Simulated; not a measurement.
# Work function of Si/Cu(111)

A slab of Si/Cu(111) between vacuum on both sides (PBE, 6 × 6 k-points in the plane). The curve is the electrostatic potential energy of an electron, averaged over planes parallel to the surface; zero is the Fermi level.

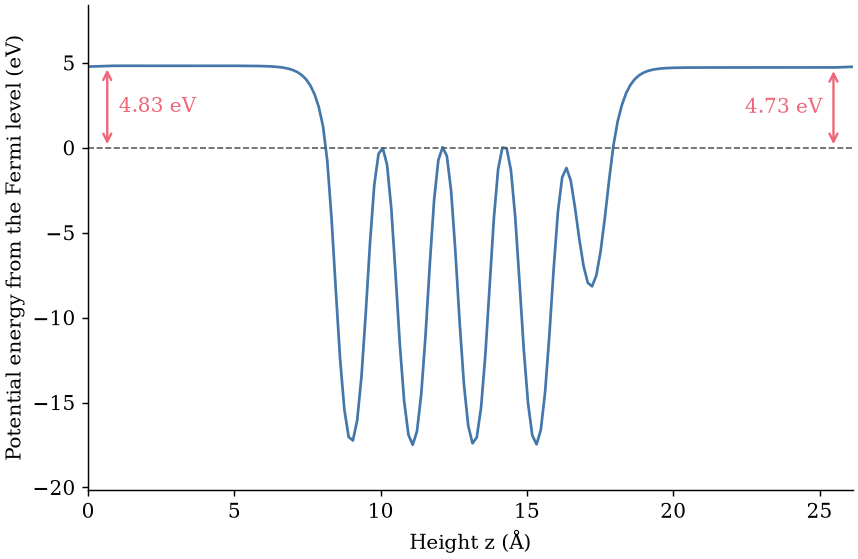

Away from the slab the potential is flat, and its height above the Fermi level is the work function: 4.73 eV on the upper face and 4.83 eV on the lower one. The difference of 0.10 eV is the step that the slab's dipole makes between its two sides. There is one Si atom to 11.3 Å² of surface. Si sits on the upper face alone, in fcc hollows; whether it would rather sit elsewhere isn't told here. The lower face is bare. Near the atoms the curve depends on how their cores are smoothed; only its flat parts count here. With so few layers the work function can still change by about a tenth of an eV as the slab grows.

Unless a measurement is named, the values are calculated.

Run time: 5.7 min on 4 threads of Arm Neoverse V1, shared host (relaxation of atoms and DOS, PBE, Cu8Si, 18 atoms, k-mesh 6×6×1, cutoff 420 eV).
